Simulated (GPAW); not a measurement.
**Molecular dynamics, with input and output: PO2 (charge +1)**

System: PO2, charge +1, SMILES O=[P+]=O.
Method: OLYP/dzp, RKS, dispersion D3(BJ), scalar-relativistic datasets (GPAW 26.7.0).

The geometry comes from this level: GFN2-xTB.

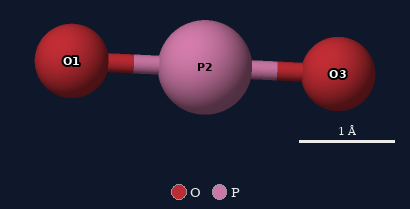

Figure 1. The starting structure (ball-and-stick view, seen at an oblique angle; atoms are numbered from 1 in the order of the input).

The input (O2P.py):
```python
import numpy as np
from ase import Atoms, units
from ase.calculators.mixing import SumCalculator
from ase.md.velocitydistribution import MaxwellBoltzmannDistribution, Stationary, ZeroRotation
from ase.md.verlet import VelocityVerlet
from dftd3.ase import DFTD3
from gpaw import GPAW, setup_paths
from gpaw.atom.configurations import parameters
from gpaw.atom.generator import Generator

molecule = Atoms(["O", "P", "O"],
    positions=[[  0.792290,   1.025900,   0.548180],
               [  0.000230,  -0.000210,   0.000340],
               [ -0.792520,  -1.025690,  -0.548520]])
molecule.set_cell([12.0, 12.0, 12.0])
molecule.center()

for symbol in ["O", "P"]:
    Generator(symbol, xcname="GGA_X_OPTX+GGA_C_LYP", scalarrel=True, nofiles=True, txt=None).run(**parameters[symbol])
setup_paths.insert(0, ".")

calc = GPAW(mode="lcao",
            occupations={"name": "fermi-dirac", "width": 0.02},
            symmetry="off",
            charge=1,
            xc="GGA_X_OPTX+GGA_C_LYP",
            maxiter=100,
            h=0.18,
            basis="dzp",
            txt="O2P.txt")
molecule.calc = SumCalculator([DFTD3(method="OLYP", damping="d3bj"), calc])

rng = np.random.default_rng(518)
MaxwellBoltzmannDistribution(molecule, temperature_K=300, rng=rng)
Stationary(molecule)
ZeroRotation(molecule)
dyn = VelocityVerlet(molecule, timestep=2.0 * units.fs, trajectory="md.traj", logfile="-")
dyn.run(30)
```

Run as:
```bash
python O2P.py > O2P.log
```

Log:
```
DeprecationWarning: Use thermalize_momenta
Time[ps]      Etot[eV]     Epot[eV]     Ekin[eV]    T[K]
0.0000          -5.3808      -5.4471       0.0662   170.8
0.0020          -5.3780      -5.4330       0.0550   141.8
0.0040          -5.3800      -5.5115       0.1315   339.2
0.0060          -5.3877      -5.6493       0.2616   674.7
0.0080          -5.3911      -5.7341       0.3429   884.3
0.0100          -5.3886      -5.7048       0.3163   815.6
0.0120          -5.3833      -5.5930       0.2098   541.0
0.0140          -5.3800      -5.4700       0.0900   232.1
0.0160          -5.3779      -5.3905       0.0127    32.7
0.0180          -5.3779      -5.3866       0.0088    22.6
0.0200          -5.3799      -5.4590       0.0790   203.8
0.0220          -5.3831      -5.5774       0.1942   500.9
0.0240          -5.3879      -5.6894       0.3016   777.7
0.0260          -5.3907      -5.7287       0.3380   871.7
0.0280          -5.3878      -5.6624       0.2746   708.1
0.0300          -5.3817      -5.5402       0.1585   408.6
0.0320          -5.3799      -5.4547       0.0748   193.0
0.0340          -5.3808      -5.4406       0.0597   154.0
0.0360          -5.3806      -5.4892       0.1086   279.9
0.0380          -5.3842      -5.5945       0.2102   542.2
0.0400          -5.3900      -5.6993       0.3093   797.6
0.0420          -5.3907      -5.7223       0.3315   855.0
0.0440          -5.3864      -5.6480       0.2616   674.7
0.0460          -5.3822      -5.5275       0.1453   374.8
0.0480          -5.3792      -5.4235       0.0443   114.2
0.0500          -5.3782      -5.3811       0.0030     7.7
0.0520          -5.3789      -5.4174       0.0385    99.4
0.0540          -5.3817      -5.5210       0.1393   359.3
0.0560          -5.3857      -5.6496       0.2639   680.5
0.0580          -5.3907      -5.7369       0.3461   892.6
0.0600          -5.3918      -5.7167       0.3249   837.8
```

Trajectory as extended XYZ (Å, eV, eV/Å), 27 of the 31 frames kept, from step=0 to step=30:
```
3
Properties=species:S:1:pos:R:3:forces:R:3 step=0 time_fs=0.0 energy=-5.44706 temperature=170.8
O     6.7924    7.0258    6.5484    2.8034   3.5634   1.9469
P     6.0003    5.9997    6.0005   -0.0173  -0.0232  -0.0116
O     5.2076    4.9742    5.4516   -2.7866  -3.5401  -1.9358
3
Properties=species:S:1:pos:R:3:forces:R:3 step=1 time_fs=2.0 energy=-5.43300 temperature=141.8
O     6.7976    7.0328    6.5518    1.8997   2.4324   1.3234
P     5.9957    5.9932    5.9974    1.7573   2.2741   1.2170
O     5.2114    4.9796    5.4541   -3.6652  -4.6401  -2.5256
3
Properties=species:S:1:pos:R:3:forces:R:3 step=2 time_fs=4.0 energy=-5.51148 temperature=339.2
O     6.8074    7.0458    6.5584    0.9076   1.1579   0.6488
P     5.9933    5.9896    5.9959    2.5272   3.2716   1.7487
O     5.2063    4.9738    5.4505   -3.4435  -4.3877  -2.3963
3
Properties=species:S:1:pos:R:3:forces:R:3 step=3 time_fs=6.0 energy=-5.64932 temperature=674.7
O     6.8193    7.0615    6.5666    0.1154   0.1670   0.1523
P     5.9939    5.9901    5.9965    2.0514   2.6626   1.4173
O     5.1930    4.9575    5.4411   -2.1787  -2.7918  -1.5273
3
Properties=species:S:1:pos:R:3:forces:R:3 step=5 time_fs=10.0 energy=-5.70483 temperature=815.6
O     6.8427    7.0925    6.5832   -0.8336  -0.9862  -0.5257
P     6.0016    5.9993    6.0022   -0.1228  -0.1250  -0.0942
O     5.1546    4.9096    5.4139    0.9433   1.1240   0.6110
3
Properties=species:S:1:pos:R:3:forces:R:3 step=6 time_fs=12.0 energy=-5.59304 temperature=541.0
O     6.8517    7.1049    6.5900   -1.0882  -1.3258  -0.7055
P     6.0059    6.0044    6.0053   -0.8727  -1.0831  -0.6167
O     5.1371    4.8876    5.4013    1.9526   2.3916   1.3192
3
Properties=species:S:1:pos:R:3:forces:R:3 step=7 time_fs=14.0 energy=-5.47001 temperature=232.1
O     6.8582    7.1142    6.5950   -1.2704  -1.5504  -0.8332
P     6.0091    6.0083    6.0076   -1.2854  -1.6071  -0.9043
O     5.1242    4.8713    5.3919    2.5136   3.1109   1.7200
3
Properties=species:S:1:pos:R:3:forces:R:3 step=8 time_fs=16.0 energy=-5.39052 temperature=32.7
O     6.8616    7.1197    6.5980   -1.3717  -1.7026  -0.9049
P     6.0107    6.0101    6.0088   -1.4414  -1.8021  -1.0139
O     5.1175    4.8626    5.3866    2.7868   3.5831   1.9553
3
Properties=species:S:1:pos:R:3:forces:R:3 step=9 time_fs=18.0 energy=-5.38663 temperature=22.6
O     6.8617    7.1211    6.5989   -1.4162  -1.7709  -0.9382
P     6.0105    6.0097    6.0087   -1.3902  -1.7305  -0.9791
O     5.1174    4.8625    5.3861    2.7740   3.5687   1.9478
3
Properties=species:S:1:pos:R:3:forces:R:3 step=10 time_fs=20.0 energy=-5.45897 temperature=203.8
O     6.8584    7.1183    6.5974   -1.3989  -1.7458  -0.9342
P     6.0086    6.0072    6.0074   -1.1456  -1.4106  -0.8092
O     5.1241    4.8710    5.3902    2.5105   3.1046   1.7292
3
Properties=species:S:1:pos:R:3:forces:R:3 step=12 time_fs=24.0 energy=-5.68943 temperature=777.7
O     6.8419    7.1003    6.5880   -1.0769  -1.3428  -0.7277
P     6.0010    5.9975    6.0023    0.1016   0.1983   0.0631
O     5.1542    4.9087    5.4101    0.9605   1.1569   0.6416
3
Properties=species:S:1:pos:R:3:forces:R:3 step=13 time_fs=26.0 energy=-5.72875 temperature=871.7
O     6.8295    7.0862    6.5805   -0.7189  -0.8409  -0.4075
P     5.9970    5.9925    5.9995    1.1187   1.5049   0.7772
O     5.1739    4.9332    5.4231   -0.4136  -0.5868  -0.3572
3
Properties=species:S:1:pos:R:3:forces:R:3 step=14 time_fs=28.0 energy=-5.66237 temperature=708.1
O     6.8153    7.0700    6.5720   -0.1070  -0.1174   0.0033
P     5.9943    5.9893    5.9976    2.0936   2.7524   1.4638
O     5.1926    4.9563    5.4353   -2.0018  -2.5966  -1.4582
3
Properties=species:S:1:pos:R:3:forces:R:3 step=15 time_fs=30.0 energy=-5.54016 temperature=408.6
O     6.8010    7.0536    6.5636    0.7863   1.0192   0.6312
P     5.9942    5.9895    5.9976    2.4088   3.1430   1.6901
O     5.2065    4.9732    5.4440   -3.2052  -4.1000  -2.2853
3
Properties=species:S:1:pos:R:3:forces:R:3 step=16 time_fs=32.0 energy=-5.45472 temperature=193.0
O     6.7885    7.0396    6.5566    1.9069   2.4605   1.3461
P     5.9972    5.9937    5.9997    1.5272   1.9788   1.0745
O     5.2127    4.9801    5.4472   -3.4355  -4.3802  -2.4324
3
Properties=species:S:1:pos:R:3:forces:R:3 step=17 time_fs=34.0 energy=-5.44056 temperature=154.0
O     6.7806    7.0315    6.5529    2.9310   3.8151   2.0922
P     6.0020    6.0003    6.0031   -0.2705  -0.3775  -0.1928
O     5.2106    4.9765    5.4445   -2.6714  -3.4093  -1.9141
3
Properties=species:S:1:pos:R:3:forces:R:3 step=18 time_fs=36.0 energy=-5.48918 temperature=279.9
O     6.7798    7.0327    6.5543    3.3348   4.3563   2.3846
P     6.0065    6.0065    6.0063   -1.8695  -2.4664  -1.3253
O     5.2020    4.9647    5.4372   -1.4738  -1.8984  -1.0870
3
Properties=species:S:1:pos:R:3:forces:R:3 step=20 time_fs=40.0 energy=-5.69929 temperature=797.6
O     6.8009    7.0646    6.5733    1.3739   1.8174   1.0513
P     6.0079    6.0088    6.0073   -1.8344  -2.3721  -1.3043
O     5.1769    4.9306    5.4165    0.4666   0.5218   0.2572
3
Properties=species:S:1:pos:R:3:forces:R:3 step=21 time_fs=42.0 energy=-5.72228 temperature=855.0
O     6.8181    7.0893    6.5877   -0.1051  -0.1254  -0.0137
P     6.0048    6.0050    6.0051   -0.8649  -1.0695  -0.6131
O     5.1651    4.9143    5.4064    1.0100   1.1804   0.6515
3
Properties=species:S:1:pos:R:3:forces:R:3 step=22 time_fs=44.0 energy=-5.64804 temperature=674.7
O     6.8350    7.1137    6.6021   -1.3417  -1.6910  -0.9038
P     6.0007    6.0000    6.0022    0.0445   0.1488   0.0402
O     5.1558    4.9008    5.3979    1.2753   1.5611   0.8546
3
Properties=species:S:1:pos:R:3:forces:R:3 step=23 time_fs=46.0 energy=-5.52753 temperature=374.8
O     6.8487    7.1341    6.6143   -2.1319  -2.7743  -1.4992
P     5.9966    5.9951    5.9993    0.7063   1.0340   0.5195
O     5.1495    4.8910    5.3915    1.4330   1.7476   0.9729
3
Properties=species:S:1:pos:R:3:forces:R:3 step=24 time_fs=48.0 energy=-5.42351 temperature=114.2
O     6.8573    7.1477    6.6229   -2.5022  -3.4205  -1.8524
P     5.9934    5.9915    5.9970    1.1172   1.5811   0.8193
O     5.1466    4.8854    5.3873    1.4683   1.8046   1.0165
3
Properties=species:S:1:pos:R:3:forces:R:3 step=25 time_fs=50.0 energy=-5.38114 temperature=7.7
O     6.8598    7.1531    6.6270   -2.6519  -3.6541  -1.9931
P     5.9915    5.9898    5.9958    1.3273   1.8561   0.9740
O     5.1474    4.8843    5.3857    1.4212   1.7491   0.9880
3
Properties=species:S:1:pos:R:3:forces:R:3 step=27 time_fs=54.0 energy=-5.52101 temperature=359.3
O     6.8459    7.1377    6.6210   -2.3092  -2.9909  -1.6593
P     5.9929    5.9935    5.9970    1.1701   1.6240   0.8613
O     5.1588    4.8942    5.3893    1.1371   1.3763   0.7457
3
Properties=species:S:1:pos:R:3:forces:R:3 step=28 time_fs=56.0 energy=-5.64961 temperature=680.5
O     6.8302    7.1185    6.6116   -1.5647  -2.0325  -1.1111
P     5.9959    5.9986    5.9993    0.6865   0.9616   0.5066
O     5.1688    4.9044    5.3940    0.9033   1.0784   0.5863
3
Properties=species:S:1:pos:R:3:forces:R:3 step=29 time_fs=58.0 energy=-5.73685 temperature=892.6
O     6.8107    7.0945    6.5996   -0.3994  -0.4943  -0.2566
P     5.9997    6.0048    6.0022   -0.1630  -0.1935  -0.1201
O     5.1810    4.9172    5.4001    0.5864   0.6910   0.3845
3
Properties=species:S:1:pos:R:3:forces:R:3 step=30 time_fs=60.0 energy=-5.71668 temperature=837.8
O     6.7903    7.0692    6.5870    1.1797   1.5565   0.9238
P     6.0034    6.0108    6.0050   -1.2881  -1.7200  -0.9537
O     5.1947    4.9317    5.4072    0.1434   0.1529  -0.0135
```

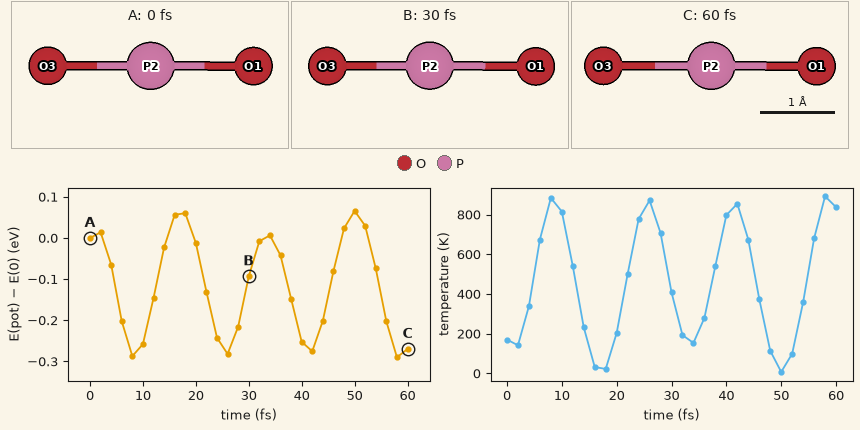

Figure 2. Frames of the molecular dynamics (ball-and-stick, seen on its broad side) above the curves, on which the letters mark them. The trajectory kept here has 31 frames over 60 fs. The temperature starts at 171 K, ranges from 8 to 893 K and averages 454 K over the second half. The potential energy ends 0.270 eV below its first value. After an unweighted best fit of the last frame on the first, the root-mean-square displacement is 0.04 Å.

Results in brief:

- outcome: finished
- mean temperature over the second half: 454 K
- trajectory: 31 frames kept, 60 fs
- basis functions (step not recorded): 39
- hardware: 1 thread of AMD EPYC (Zen 3), 189 GiB of memory available, shared host
- wall time: 11 min
- peak memory: 0.79 GiB

Notes:

Further notes kept with the run: datasets made with stock radii, not tested. So short a trajectory is not equilibrated.
